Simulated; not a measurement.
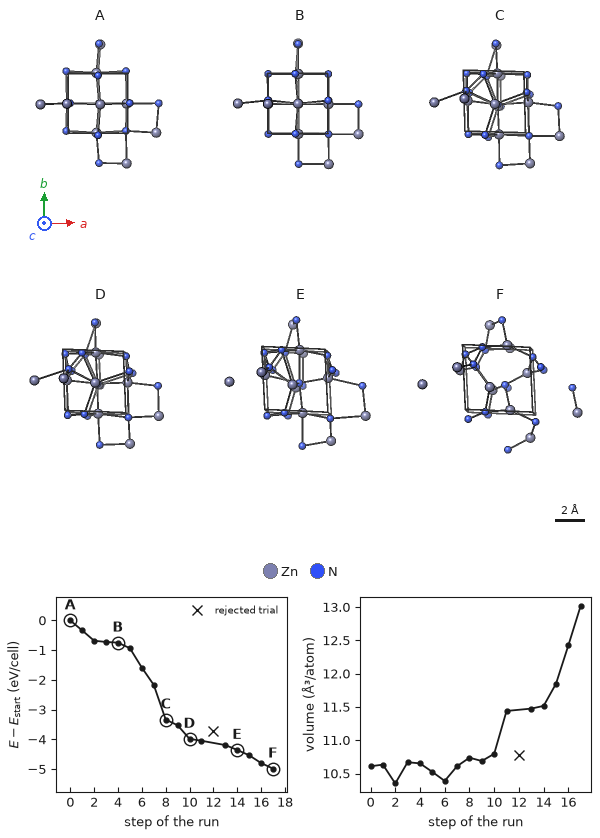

Frames of a relaxation of crystalline Zn3N4 (a generated structure, set up in P1) (coarse preliminary run), marked on the history of the run. Style: ball-and-stick. Shown: the cell of the calculation, reduced to other axes, along the c axis. Lengths and directions refer to the drawn axes.

Theory: DFT PBE, scalar-relativistic, plane waves, PAW. Set-up: plane-wave cutoff 420 eV; k-point mesh 6 × 6 × 6; occupations gaussian; smearing width 0.2 eV; no spin polarisation; cell and atoms relaxed; force threshold 0.025 eV/Å; at most 60 steps.

What happens along the run?

Answer. The run was cut off at its time limit before the relaxation converged, so the last structure is only a point on the way. Over 16 accepted moves (17 points after the start) the energy falls by 4.981 eV per cell of the calculation. The largest force component goes from 2 to 0.7 eV/Å. The pressure goes from 5.51 to 1.97 GPa. The line search rejected the trial step at point 12 of the run, counted from 0. The largest move relative to the cell is that of an N atom, 1.17 Å along [−3 0 −2]. Largest moves by element: N 1.17 Å, Zn 1.04 Å. The drawn cell changes as follows: a 4.179 → 4.721 Å (+13.0 %), b 4.181 → 4.545 Å (+8.7 %), c 4.250 → 4.305 Å (+1.3 %), α 89.1° → 83.7°, β 89.9° → 95.1°, γ 89.9° → 95.0°; the volume changes by +22.8 %. Among the contacts that change: N–Zn 1.903 → 3.710 Å, N–Zn 2.075 → 3.843 Å, N–Zn 2.009 → 3.690 Å, N–N 3.065 → 1.425 Å. New near contacts form: N–N (2.94 → 1.45 Å), N–N (3.07 → 1.42 Å). Near contacts open: N–Zn (1.90 → 3.71 Å), N–Zn (1.95 → 2.92 Å), N–Zn (2.01 → 3.69 Å), N–Zn (2.02 → 2.92 Å). Among the angles between lasting bonds that change: N–Zn–N 82.8° → 136.0°, N–Zn–N 90.2° → 137.7°, N–Zn–N 81.3° → 125.9°. The space group stays P1 (No. 1). From step 0 to 4: an N atom moves most (0.29 Å), volume +0.4 %, energy −0.746 eV per cell of the calculation. From step 4 to 8: an N atom moves most (0.58 Å), volume +0.8 %, energy −2.585 eV per cell of the calculation. From step 8 to 10: N atoms move most (0.22 Å), volume +0.5 %, energy −0.649 eV per cell of the calculation. From step 10 to 14: Zn atoms move most (0.33 Å), volume +6.7 %, energy −0.373 eV per cell of the calculation. From step 14 to 17: Zn atoms move most (0.55 Å), volume +13.1 %, energy −0.627 eV per cell of the calculation.

Time and hardware: the PBE cell relaxation behind this (7 atoms in its input) was stopped at its time limit after 5.6 min of wall time on one thread of Intel Xeon 6975P-C (Granite Rapids), with a peak memory of 0.53 GiB. Command: `dft run input.yaml --threads 1 --pin off --max-ram 2048MiB --backend cpu --events-out ev --progress --plain --runs-dir out`. The host was shared with other jobs. The program was a development build.
